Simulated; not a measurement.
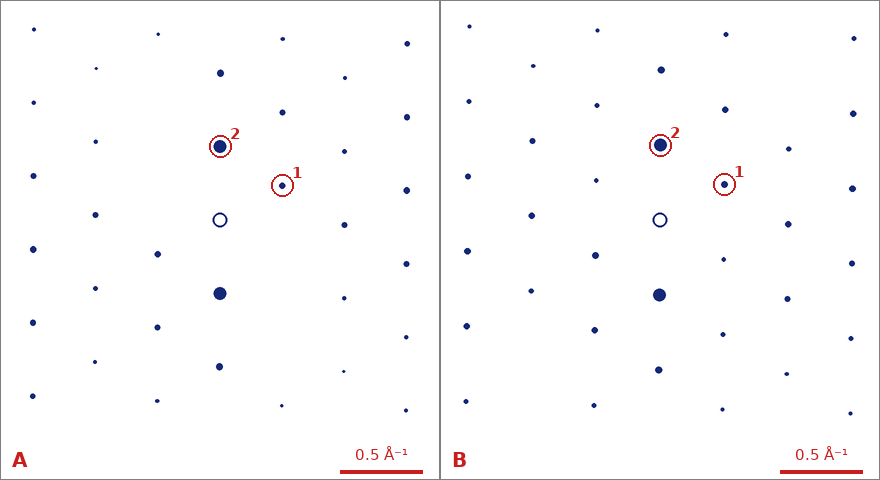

Kinematic electron diffraction patterns (120 kV, B = 0.5 Å², same scale) along [111] of the run's own cell, for the start and the end of one relaxation of B3F2 with DFT PBE, scalar-relativistic, plane waves, PAW. k mesh 18×18×4. The start is a generated model structure, and the relaxation ends in the nearest stationary point of its symmetry, not necessarily the ground state. Spot 1 is -1 1 0 and spot 2 is -1 0 1 in both.

Start structure:

```
CELL_PARAMETERS angstrom
2.64600 0.00000 0.00000
-1.32300 2.29150 0.00000
0.00000 0.00000 9.05970
ATOMIC_POSITIONS crystal
B 0.00000 0.00000 0.00000
B 0.33333 0.66667 0.44863
B 0.66667 0.33333 0.55137
F 0.33333 0.66667 0.30052
F 0.66667 0.33333 0.69948
```

Q: Which pattern belongs to the start structure, and which to the relaxed one?

A: A is the start: its cell gives d(1) = 2.292 Å, d(2) = 2.222 Å and an angle of 61.0°. B is the relaxed structure, with d(1) = 2.217 Å (-3.3 %), d(2) = 2.173 Å (-2.2 %) and 60.6°.

Q: Summarise the relaxation behind the change.

A: The volume changed by +13.6 % to 12.48 Å³ an atom; with the mean shift removed, the atoms moved by up to 0.37 Å relative to the cell; the space group stayed P-3m1 (No. 164); the free energy fell by 19 meV an atom. Relaxed cell: a = 2.559 Å, b = 2.559 Å, c = 11.001 Å, α = 90.00°, β = 90.00°, γ = 120.00°.

Cost: the PBE cell relaxation behind this (5 atoms in its input) took 3.7 min of wall time on one thread of Arm Neoverse V1, with a peak memory of 0.39 GiB. Command: `dft run input.yaml --threads 1 --pin off --max-ram 2560MiB --backend cpu --events-out ev --progress --plain --runs-dir out`. The host was shared, and the program was a development build.
